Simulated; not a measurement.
# The potential step between two gates: 1T-CrO2 bilayer, AA

Two oppositely charged gates put a neutral stack in a displacement field D. The voltage between them is D/ε₀ times an electrical distance, shorter than the real one because the stack screens.

How it was computed: unnamed code, plane waves with PAW datasets (the program's set soft_2), PBE-D3(BJ); isolated slab, charged sheets 4 Å from the outer atoms behind model barriers, atoms held. Voltages count from the uncharged case.

```tsv
run	D/ε₀ (V/nm)	step in an electron's potential, upper less lower gate (eV)
run 1	−3.619	−2.504
run 2	−1.810	−1.252
run 3	0.000	0.000
run 4	1.810	1.252
run 5	3.619	2.504
run 6	5.428	?
```

Q: Estimate the withheld value from the rows shown.

A least-squares line through the 5 rows shown has slope 0.6919 and intercept 0.0000; no row lies more than 0.001 eV off it. The size of the slope, 0.692 nm, is the electrical distance; the sheets are 1.445 nm apart, and screening reaches beyond the outer atoms. At 5.428 it gives 0.6919 × 5.428 + 0.0000 = 3.756 eV, beyond the rows fitted. Rounding and scatter of the rows alone allow about ±0.001 eV there.

The run itself gives 3.756 eV: a miss of 0.000 eV, or 0.0 % of the value. Screening stays linear to within 1 % over this range.

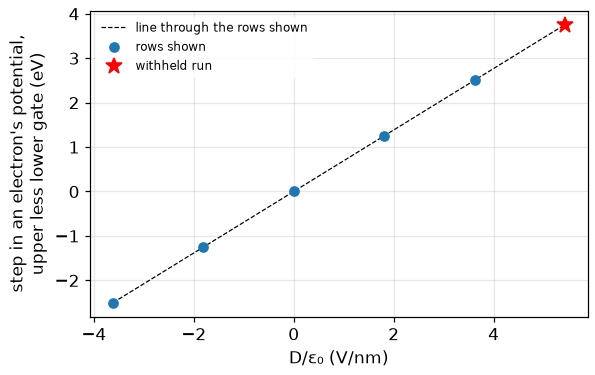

The fit and the withheld run.

Caveats: The gates are model sheets, not atoms.

Measured cost of this study's runs, whether or not they are used above (PBE-D3(BJ), spin-polarised, CrO2, 6 atoms, cutoff 420 eV), all on 4 threads of Intel Xeon 6975P-C (Granite Rapids), shared host:

| run | k-mesh | runs | wall time |
| --- | --- | --- | --- |
| cell relaxation | 12×12×1 | 1 | 39 s |
| SCF, bands and DOS | 30×30×1 | 3 | 60 to 62 s each |
| SCF and bands | 30×30×1 | 3 | 60 s each |

[Logs are printed without paths, hosts, clocks, repeated set-up lines and the standing remarks that a program may print on its own settings, such as how far it seeks lower states.]
